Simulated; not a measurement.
# CH₆FOSbSi (SMILES C[O][Sb]([F])[SiH3]): what the fields show

The calculation's input:

```
crystal:
  periodic: [false, false, false]
  atoms:
    - {symbol: C, position_ang: [-0.530202, 1.655879, -1.476747]}
    - {symbol: O, position_ang: [-0.198830, 0.844017, -0.370683]}
    - {symbol: Sb, position_ang: [0.907610, -0.742557, -0.631251]}
    - {symbol: F, position_ang: [-0.505795, -1.941419, -1.165996]}
    - {symbol: Si, position_ang: [0.605144, -1.306018, 1.889599]}
    - {symbol: H, position_ang: [0.296963, 1.754393, -2.192522]}
    - {symbol: H, position_ang: [-1.401071, 1.258655, -2.008617]}
    - {symbol: H, position_ang: [-0.775935, 2.653344, -1.103899]}
    - {symbol: H, position_ang: [-0.835483, -1.204528, 2.227762]}
    - {symbol: H, position_ang: [1.400024, -0.346008, 2.701563]}
    - {symbol: H, position_ang: [1.103074, -2.682858, 2.151489]}
basis:
  gaussian: {orbitals: def2-TZVPP}
hamiltonian: {xc: pbe0, dispersion: d4}
output: {orbitals: {seedname: orbitals}}
```

Command:

```sh
dft run in.yaml --threads 4 --pin off --events-out ev --progress --plain --max-ram 11315MiB
```

Geometry: PBE0-D4/def2-TZVP; core potentials replace the inner electrons of Sb.

Theory: RKS PBE0-D4/def2-TZVPP.

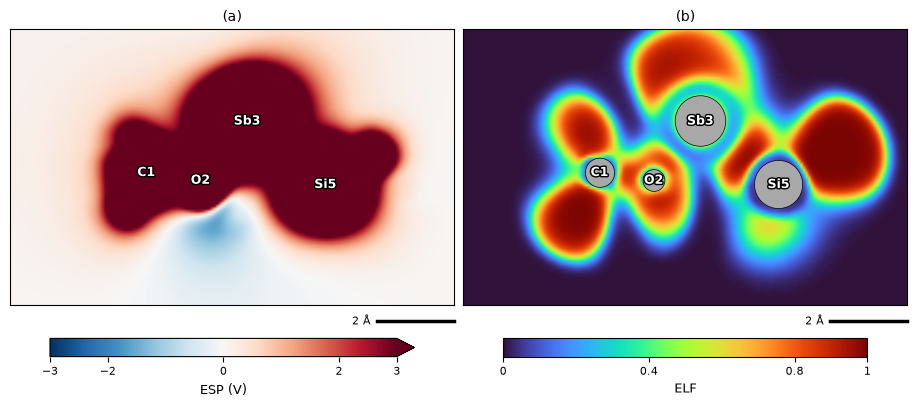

Figure 1. (a) electrostatic potential; (b) ELF on the plane of atoms O2, Sb3 and Si5. Grey discs cover the atomic cores in the ELF map.

> Interpret the plot.

Atoms in the plane: C, O, Sb and Si.
C–O (1.41 Å): the ELF peaks at about 0.85 between the atoms; a polar covalent bond.
Sb–O (1.95 Å): the ELF peaks at about 0.85 in the valence shell of O, 0.6 Å from its nucleus, and drops to about 0.15 between the two atoms.
Si–Sb (2.60 Å): the ELF peaks at about 0.95 between the atoms, as expected for a shared electron pair.
The ELF also peaks beside O2, away from the bonds: lone-pair regions.
In this plane, outside the dense part of the molecule, the potential is most negative (−1.6 V) near O2.

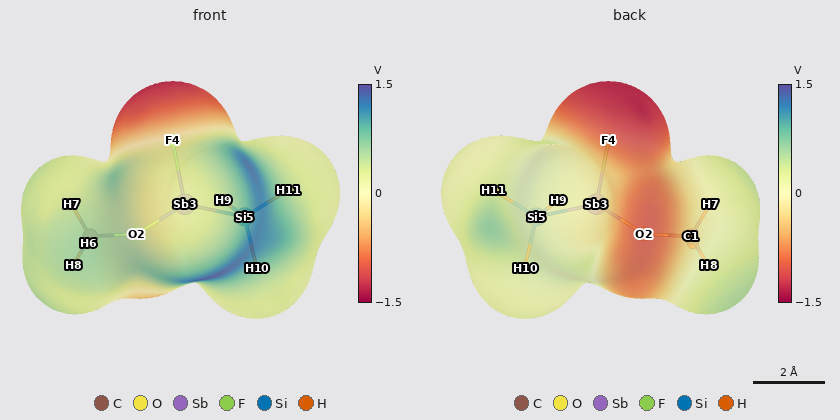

Figure 2. The molecular electrostatic potential painted on the density surface at 0.001 e/bohr³, seen from the front and from behind; red is negative and blue positive.

> Where is the surface potential most negative and most positive?

The most negative region (about −1.3 V) lies over F4, the most positive (about +1.4 V) over Sb3.

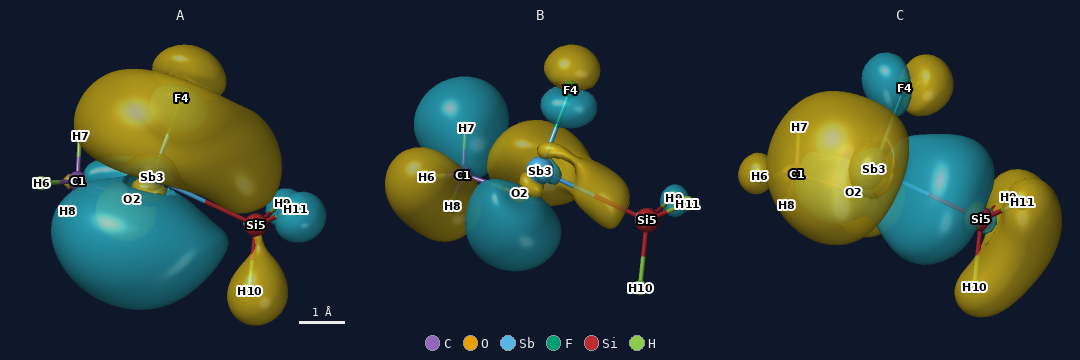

Figure 3. Three frontier orbitals at ±0.06 Å⁻³ᐟ² (yellow and cyan are the two phases), in no order.

> Which picture is the HOMO−1, the HOMO and the LUMO?

B is the HOMO−1 (−8.28 eV). Its weight (Hirshfeld) is mainly on O2 (about 55 %), C1 (about 15 %), H7 (about 10 %) and Sb3 (about 10 %). C is the HOMO (−7.06 eV). Its weight (Hirshfeld) is mainly on Sb3 (about 50 %), Si5 (about 25 %), O2 (about 10 %) and F4 (about 5 %). A is the LUMO (−1.37 eV). Its weight (Hirshfeld) is mainly on Sb3 (about 65 %), Si5 (about 10 %) and F4 (about 10 %).

> What is the HOMO–LUMO gap?

5.69 eV between the orbital energies.

Time and hardware: the PBE0-D4/def2-TZVPP single point behind this (11 atoms in its input) needed 2.7 s of wall time on 4 threads of Intel Xeon Platinum 8488C. The host was shared with other jobs. The program was a development build.
